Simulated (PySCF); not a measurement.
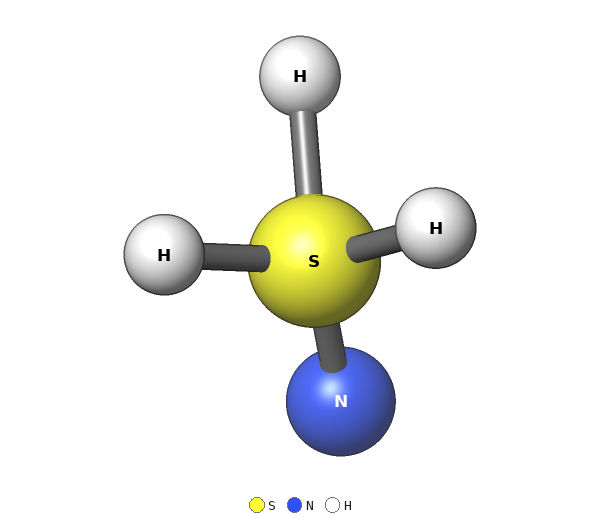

Every bond is drawn as one stick, whatever its order.

Computed geometry: PBE0/def2-TZVP optimisation.

What does the picture show?

It has 5 atoms: 3 hydrogen, 1 nitrogen and 1 sulfur (H3NS). This geometry has C3v symmetry.

The run behind this (5 atoms in its input) took 10 s (wall time) on 4 threads (processor not recorded).
